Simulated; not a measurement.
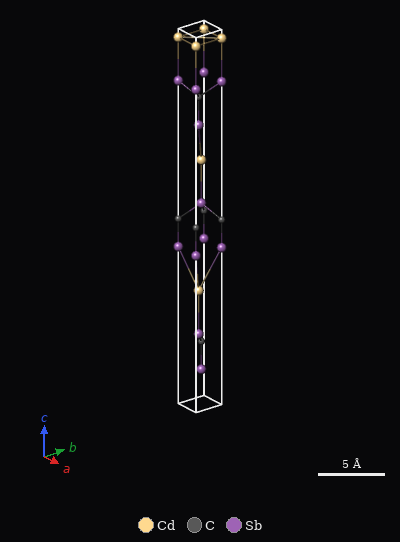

Fig. 1: The structure as given in the input (ball-and-stick view of the cell 3 times as large as that of the calculation, set on its symmetry axes, seen slightly off an axis).

## Single-point calculation, with input and output: CdSb₂C

The run: single-point calculation of CdSb₂C (R3m, 4 atoms in the cell). Method and program: DFT, r2SCAN, plane waves, PAW, no spin polarisation.

The structure was built on a prototype by a generator; it need not be a known phase. The geometry comes from this level: r2SCAN. It belongs to a series of runs on one base structure; here: scf.occupations = fermi_dirac 0.05.

**The input**
```yaml
crystal:
  lattice:
    - [1.6628773969, 0.9600627127, 9.7903545106]
    - [-1.6628773969, 0.9600627127, 9.7903545106]
    - [0.0, -1.9201254254, 9.7903545106]
  atoms:
    - { symbol: Cd, position: [0.9769956888, -0.0230043112, -0.0230043112] }
    - { symbol: C, position: [0.4929788449, 0.4929788449, 0.4929788449] }
    - { symbol: Sb, position: [0.4185101209, 0.4185101209, 0.4185101209] }
    - { symbol: Sb, position: [0.8615153454, 0.8615153454, 0.8615153454] }
kpoints:
  mp_grid: { grid: [6, 6, 6] }
hamiltonian:
  xc: r2scan
scf:
  occupations: { method: fermi_dirac, width: 0.05 }
  n_extra_bands: 5
output:
  forces: true
  stress: true
  eigenvalues: true
```

Launched with:
```bash
dft run input.yaml --threads 4 --pin off --max-ram 3686MiB --backend cpu --events-out ev --progress --plain --runs-dir out
```

**What the program printed**
```
basis.fft_grid_basis auto: the FFT boxes are laid along the combinations [[1, 0, -1], [0, 1, -1], [0, 0, 1]] of the cell's own vectors, 3.326, 3.326 and 9.977 Å long. The dense box has 25×25×75 points. Along the cell's own vectors, as sized, it would have 75×75×75, 9.00 times as many. Of the 6 symmetry operations that the crystal satisfies within crystal.symmetry.tolerance (time reversal apart; of a slab, those that keep its plane) the dense box along the cell's own vectors carries 6, and the one as laid loses 4 of those. basis.fft_grid_basis: typed keeps the cell's own vectors: state it where this run's energies or levels are differenced outside the engine with another run's, or held beside a run that keeps those vectors.
scf.n_extra_bands = 5 over 27 filled bands (N_el = 54.0): the run solves 32 bands
Engine: dft, aarch64-unknown-linux-gnu
Pseudopotentials: kind: paw
Pseudopotential: Cd, paw, valence charge 20, recommended cutoff 500 eV (meta_gga), Cd.paw
Pseudopotential: C, paw, valence charge 4, recommended cutoff 500 eV (meta_gga), C.paw
Pseudopotential: Sb, paw, valence charge 15, recommended cutoff 500 eV (meta_gga), Sb.paw
Functional definition: r2SCAN
  parameter k0 = 0.174
  parameter k1 = 0.065
  parameter a1 = 4.9479
  exchange = r2scan_x(k0 = k0, k1 = k1, a1 = a1)
  correlation = r2scan_c
Crystal: 4 atoms, lattice volume = 93.780 Å³
Basis set: ecut = 500 eV, 2339 PW (Γ), FFT grids on a1−a3, a2−a3, a3, exchange–correlation on 100×100×300 points (64 copies of the dense FFT grid, shifted against one another)
Bands: 32, of which v1, the nominal top of the filled ones, is band 27 counted from 1 (26 counted from 0)
Symmetry: 6 space group operations
Space group: R3m (ITA 160), of the structure as read, at distance tolerance 4.5e-5 Å
k-points: 32 of 216 (time reversal used)
Non-local potential: Cd, projectors of the file, l = 0: 3, l = 1: 2, l = 2: 2, l = 3: 1
Non-local potential: C, projectors of the file, l = 0: 2, l = 1: 2, l = 2: 1
Non-local potential: Sb, projectors of the file, l = 0: 2, l = 1: 2, l = 2: 2, l = 3: 2
PAW form: soft (Blöchl's): semilocal exchange-correlation on the pseudo side does not see the compensation charge
PAW frozen core: Cd, regenerated for the run's functional (the file was generated under x = pbe(κ = 0.804, μ = 0.2195149727645171), c = pbe(β = 0.06672455060314922))
PAW frozen core: C, regenerated for the run's functional (the file was generated under x = pbe(κ = 0.804, μ = 0.2195149727645171), c = pbe(β = 0.06672455060314922))
PAW frozen core: Sb, regenerated for the run's functional (the file was generated under x = pbe(κ = 0.804, μ = 0.2195149727645171), c = pbe(β = 0.06672455060314922))
PAW one-centre angular grid: Cd, 590 points (default); XC on 160 Gauss nodes
PAW one-centre angular grid: C, 302 points (default); XC on 239 of its mesh's 2573 points in the sphere
PAW one-centre angular grid: Sb, 590 points (default); XC on 160 Gauss nodes
Initial density: superposition of atomic densities (neutral atoms: chi_scale 0, normalization atom), corrected by the library's trained network
Initial wavefunctions: pseudopotential atomic-orbital guess
Functional: x = r2scan, c = r2scan; τ floored in thin density (d = 2e-4 eV/Å³)
SCF iter   1: F=—  HF=-21515.452098 eV  |F-HF|=—  |Δ(HF+E_count)|=         —  Δρ=6.65e-3  dr2=9.35e-2  dr2_τ=8.43e-2  ethr=1.77e-3  ⟨swp⟩=6.7  Hψ=4502  notcnv=0
preconditioner: auto → Kerker (q_TF=auto, 2.489 Å⁻¹)  [metal: Δε(μ)=0.005 eV  Ē_g=10.146 eV  σ=0.050 eV  W_gap=0.02  n_scr=30 (ndim 8)  ℏωp=19.6 eV  f_vac=0.005  D(μ)=3.65/eV (n_scr^D=38)]
SCF iter   2: F=—  HF=-21515.493659 eV  |F-HF|=—  |Δ(HF+E_count)|=   4.16e-2  Δρ=3.83e-3  dr2=3.96e-2  dr2_τ=6.87e-4  ethr=1.73e-4  ⟨swp⟩=2.0  Hψ=1556  notcnv=0  defer=14
SCF iter   3: F=—  HF=-21515.493917 eV  |F-HF|=—  |Δ(HF+E_count)|=   2.58e-4  Δρ=1.34e-3  dr2=9.87e-3  dr2_τ=3.34e-4  ethr=7.33e-5  ⟨swp⟩=2.0  Hψ=1175  notcnv=0  defer=14
SCF iter   4: F=—  HF=-21515.493534 eV  |F-HF|=—  |Δ(HF+E_count)|=   3.83e-4  Δρ=6.22e-4  dr2=1.87e-3  dr2_τ=1.19e-5  ethr=1.83e-5  ⟨swp⟩=1.8  Hψ=1069  notcnv=0  defer=14
SCF iter   5: F=—  HF=-21515.493414 eV  |F-HF|=—  |Δ(HF+E_count)|=   1.19e-4  Δρ=1.88e-4  dr2=2.69e-4  dr2_τ=2.11e-6  ethr=3.47e-6  ⟨swp⟩=1.9  Hψ=1085  notcnv=0  defer=14
SCF iter   6: F=—  HF=-21515.493402 eV  |F-HF|=—  |Δ(HF+E_count)|=   1.28e-5  Δρ=1.04e-4  dr2=2.77e-5  dr2_τ=4.27e-7  ethr=4.99e-7  ⟨swp⟩=1.9  Hψ=1136  notcnv=0  defer=14
SCF iter   7: F=—  HF=-21515.493415 eV  |F-HF|=—  |Δ(HF+E_count)|=   1.30e-5  Δρ=3.79e-5  dr2=2.46e-6  dr2_τ=5.86e-8  ethr=5.13e-8  ⟨swp⟩=2.5  Hψ=1511  notcnv=0  defer=14
SCF iter   8: F=—  HF=-21515.493415 eV  |F-HF|=—  |Δ(HF+E_count)|=   3.93e-7  Δρ=1.46e-5  dr2=4.48e-7  dr2_τ=7.50e-9  ethr=4.56e-9  ⟨swp⟩=2.0  Hψ=1538  notcnv=0  defer=14
SCF iter   9: F=-21515.493415 eV  HF=-21515.493415 eV  |F-HF|=2.81e-8  |Δ(HF+E_count)|=   4.34e-8  Δρ=5.61e-6  dr2=5.82e-8  dr2_τ=1.42e-9  ethr=1.85e-10  ⟨swp⟩=7.8  Hψ=4059  notcnv=0
SCF 1 converged in 9 iterations: F = -21515.493415 eV  dr2 = 5.82e-8
  greatest PAW one-centre occupation: 1.001 electrons in one spin orbital (limit 2), on the Cd atom at site 0 (counted from 0), in its partial waves of l = 1
```

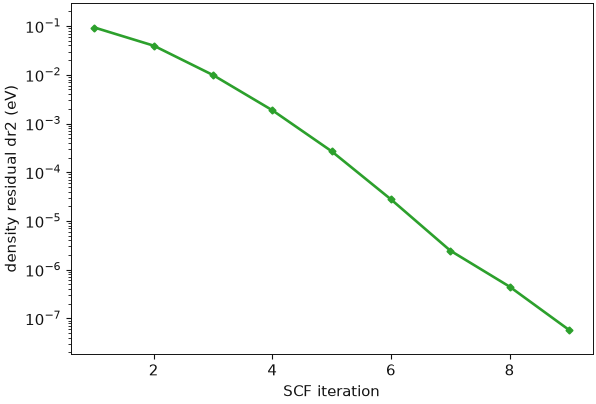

Fig. 2: Convergence of the self-consistent field: density residual dr2 against the SCF iteration. The residual falls at every step.

```
SCF converged after 9 iterations
Free energy (F): -21515.493415 eV
Harris-Foulkes:  -21515.493415 eV  (|F-HF|=2.81e-8)
Internal energy: -21515.465554 eV  (E = F + TS)
E sigma→0 (E₀):  -21515.479485 eV
Entropy (-TS):   -0.027861 eV (-6.965 meV/atom)
Fermi energy:    10.276323 eV
--- Per-component energies (eV) ---
  E_band       = -837.305908
  E_kinetic    = 1004.787217
  E_local      = -6768.749417  (includes V_loc(G=0)·N_el)
  E_nonlocal   = 787.745648
  E_hartree    = 3100.950847
  E_xc         = -468.954067
  E_vxc        = -514.977451  (∫ρ·V_xc dr)
  E_paw        = -13411.265918  (= ΣΔE_a)
  E_vpaw       = -1582.731189  (= ΣTr[D̂ρ^β])
  E_aug_tail   = 0.000008  (compensation charges beyond the density's cutoff)
  E_vtau       = 34.721933  (kinetic-family band-sum trace: ∫τ·v_τ [+ j·A + Jᵃ·Aᵃ] dr)
  E_ewald      = -5760.402402
  E_core_change = 0.422530  (= ΣΔE_core)
  E_smearing   = -0.027861  (= −TS)
  E_closure    = 0.000000  (closes the sum)
  Σ components = -21515.493415   (vs F -21515.493415, Δ=0.00e0)
--- Forces (eV/Å), atoms counted from 1 ---
  atom   1  Cd     0.00000000    -0.00000000    -0.02260857
  atom   2  C      0.00000000    -0.00000000     0.06314842
  atom   3  Sb     0.00000000     0.00000000     0.00626325
  atom   4  Sb     0.00000000     0.00000000    -0.04674072
  max |Σ_I F_I| component: 6.24e-5 eV/Å
--- Stress (GPa, compression-positive) ---
        0.335750       0.000000      -0.000000
        0.000000       0.335750      -0.000000
       -0.000000      -0.000000      -0.732148
  P = ⅓ Tr σ = -0.0202 GPa (-0.202 kbar)
--- Band table (eV; the first three rows and the last of 32) ---
  k-point 0: bands = ["-95.1727", "-55.3439", "-55.2893", "-55.2893", "-20.3078", "-20.3078", "-20.1682", "-20.1405", "-20.1405", "-19.6461", "-19.6284", "-19.6284", "-19.5651", "-19.5651", "-5.8583", "-1.7320", "1.1125", "1.4080", "1.4080", "1.6652", "1.6652", "2.2271", "5.5650", "6.6235", "8.5781", "8.5781", "12.2269", "12.9231", "14.9579", "15.1295", "15.1295", "16.1244"]
  k-point 1: bands = ["-95.1725", "-55.3436", "-55.2925", "-55.2902", "-20.3139", "-20.2835", "-20.1567", "-20.1484", "-20.1434", "-19.6415", "-19.6223", "-19.6065", "-19.5746", "-19.5675", "-5.3936", "-1.2524", "1.1990", "1.3775", "1.5326", "1.5684", "1.6463", "2.6022", "5.7660", "6.5839", "7.1833", "7.9907", "11.7452", "13.1887", "13.6660", "14.5049", "14.5316", "15.7910"]
  k-point 2: bands = ["-95.1722", "-55.3430", "-55.2988", "-55.2919", "-20.3291", "-20.2350", "-20.1784", "-20.1485", "-20.1166", "-19.6522", "-19.5933", "-19.5904", "-19.5721", "-19.5623", "-4.0829", "0.0330", "1.1440", "1.3849", "1.5034", "1.6087", "1.7937", "2.2923", "4.7644", "6.8694", "7.0646", "7.7939", "8.8700", "11.2989", "13.1660", "13.4285", "14.2581", "14.9538"]
  k-point 31: bands = ["-95.1727", "-55.3439", "-55.2893", "-55.2893", "-20.3078", "-20.3078", "-20.1682", "-20.1405", "-20.1405", "-19.6461", "-19.6284", "-19.6284", "-19.5651", "-19.5651", "-5.8574", "-1.7548", "1.1422", "1.4080", "1.4080", "1.6651", "1.6651", "2.4894", "4.4109", "8.3924", "8.5783", "8.5783", "10.5150", "13.1091", "15.1190", "15.1190", "15.6590", "16.1366"]
```

**Key numbers**

- outcome: converged
- space group (tolerance 0.01 Å): R3m (160)
- electrons treated: 54
- free energy: −21515.4934 eV
- Fermi energy: 10.276 eV
- band gap: none (metallic)
- pressure: −0.02 GPa
- largest force (length of the vector): 0.063 eV/Å
- hardware: 4 threads of Arm Neoverse N1, 98 GiB of memory available, shared host
- wall time: 11 s (CPU time 40 s)
- peak memory: 0.56 GiB

Settings chosen away from the usual ones: scf.occupations = fermi_dirac 0.05.
